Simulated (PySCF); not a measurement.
**Run report: C4H6GeS2, NMR shielding calculation**

System: C4H6GeS2.
Method: GIAO CAM-B3LYP/pcSseg-1 NMR shielding, non-relativistic, gas phase (PySCF 2.14.0).

The geometry comes from this level: GFN2-xTB. Figures and captions count atoms from 1; the log counts them from 0 in places.

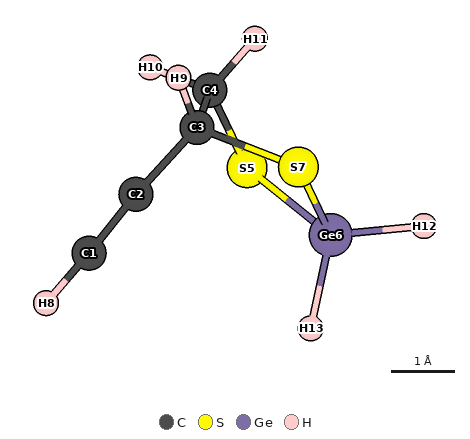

Fig. 1: The structure as given in the input (ball-and-stick view, seen at a tilt; atoms are numbered from 1 in the order of the input). Sticks mark near contacts. Bond lengths as drawn: C–C 1.20 to 1.52 Å, C–H 1.05 to 1.09 Å, C–S 1.84 to 1.86 Å, Ge–H 1.52 Å and Ge–S 2.22 Å.

## Summary

| quantity | value |
| --- | --- |
| outcome | converged |
| total energy | −3029.174554 hartree |
| HOMO | −8.29 eV |
| LUMO | 0.58 eV |
| dipole moment | 0.61 D |
| isotropic shielding, C | 97.6 to 141.2 ppm |
| isotropic shielding, S | 510.2 to 637.6 ppm |
| isotropic shielding, Ge | 1317.9 ppm |
| isotropic shielding, H | 26.1 to 29.7 ppm |
| hardware | 1 CPU thread, shared host |
| wall time | 49 s |
| peak memory | 0.99 GiB |

Settings chosen away from the usual ones: CAM-B3LYP/pcSseg-1. Spin–orbit coupling is left out, which matters for the heavy atoms.

## The input
```
{"job": {"kind": "nmr", "xc": "CAM-B3LYP", "basis": "pcSseg-1", "pop": false}, "charge": 0, "multiplicity": 1}
C      2.249661    -1.175535     0.042773
C      1.512829    -0.300559    -0.312049
C      0.543758     0.689450    -0.707996
C     -0.048008     1.424966     0.483987
S     -0.913245     0.306301     1.654991
Ge    -1.770860    -1.007236     0.083105
S     -0.802308    -0.119009    -1.700427
H      2.929732    -1.916726     0.340536
H      0.992272     1.412033    -1.396478
H      0.745568     1.893704     1.066417
H     -0.754065     2.185583     0.150513
H     -3.281965    -0.929458    -0.050040
H     -1.407757    -2.463029     0.326940
```

The first line tells a small driver script what to run in PySCF; the rest is the geometry in Å.

Launched with:
```bash
OMP_NUM_THREADS=1 python <driver script> task.json out
```

## What the program printed
```
coarse grid: 55600 points
cycle   1  E = -3029.0721293870  dE =  4.234e-01  |g| = 9.753e-01  |ddm| = 3.716e+00
cycle   2  E = -3029.0683099200  dE =  3.819e-03  |g| = 9.758e-01  |ddm| = 1.439e+00
cycle   3  E = -3029.1721171123  dE = -1.038e-01  |g| = 1.063e-01  |ddm| = 7.166e-01
cycle   4  E = -3029.1732086609  dE = -1.092e-03  |g| = 7.596e-02  |ddm| = 1.255e-01
cycle   5  E = -3029.1745344634  dE = -1.326e-03  |g| = 9.342e-03  |ddm| = 5.836e-02
cycle   6  E = -3029.1745573590  dE = -2.290e-05  |g| = 2.866e-03  |ddm| = 1.462e-02
cycle   7  E = -3029.1745599205  dE = -2.562e-06  |g| = 6.056e-04  |ddm| = 5.362e-03
final grid: 113600 points
cycle   8  E = -3029.1745543090  dE = -1.025e-07  |g| = 5.268e-04  |ddm| = 1.884e-03
cycle   9  E = -3029.1745543149  dE = -5.918e-09  |g| = 5.630e-04  |ddm| = 1.112e-03
cycle  10  E = -3029.1745543748  dE = -5.992e-08  |g| = 4.143e-05  |ddm| = 5.062e-04
cycle  11  E = -3029.1745543754  dE = -5.480e-10  |g| = 1.785e-05  |ddm| = 6.991e-05
```

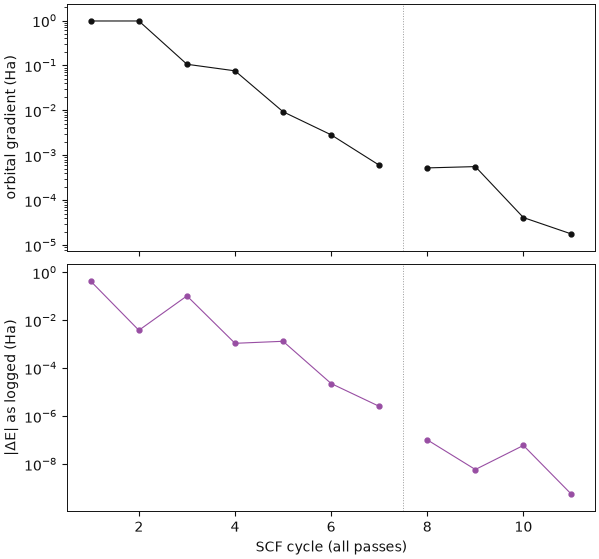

Fig. 2: Convergence of the self-consistent field: orbital gradient and size of the energy change against the SCF cycle. The dotted line marks the change from a coarse to the final integration grid. The first 7 cycles use a coarse grid, the final grid takes over at cycle 8, and the field converges after 11 cycles in all.

```
converged SCF energy = -3029.1745543754

GIAO shielding tensors (ppm)
atom      isotropic    diamagn.    paramagn.     s11        s22        s33       span
  0 C       99.855     257.623    -157.768     26.361     45.699    227.504    201.143
  1 C       97.602     265.715    -168.114    -16.058      4.378    304.485    320.542
  2 C      141.236     245.467    -104.231    113.378    151.200    159.130     45.751
  3 C      137.846     247.575    -109.729    107.220    140.095    166.223     59.003
  4 S      637.604    1056.263    -418.659    455.244    588.795    868.773    413.529
  5 Ge    1317.929    2755.203   -1437.274   1194.428   1294.368   1464.991    270.563
  6 S      510.182    1056.420    -546.238    276.060    407.556    846.928    570.868
  7 H       29.713      33.783      -4.070     24.451     24.928     39.761     15.309
  8 H       27.852      27.857      -0.004     23.248     24.305     36.005     12.757
  9 H       28.724      28.942      -0.218     22.353     26.623     37.197     14.844
 10 H       29.085      29.718      -0.633     22.957     26.683     37.615     14.658
 11 H       26.185      27.732      -1.547     19.397     19.900     39.257     19.860
 12 H       26.067      28.329      -2.262     19.448     19.928     38.825     19.377
```

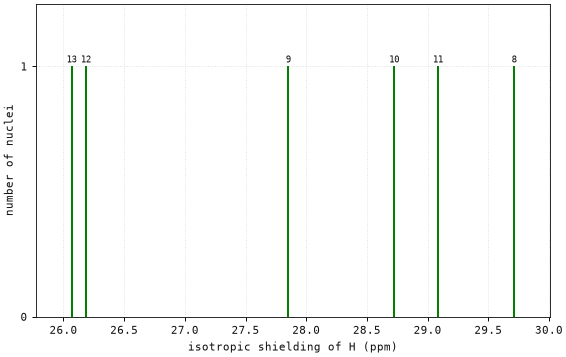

Fig. 3: Isotropic shieldings of the hydrogen nuclei in this fixed geometry, labelled by atom number; shielding grows to the right, so chemical shift grows to the left. The least shielded is H13 (26.1 ppm), the most shielded H8 (29.7 ppm).

Hardware: one thread of Intel Xeon Platinum 8375C. The machine was shared with other jobs.
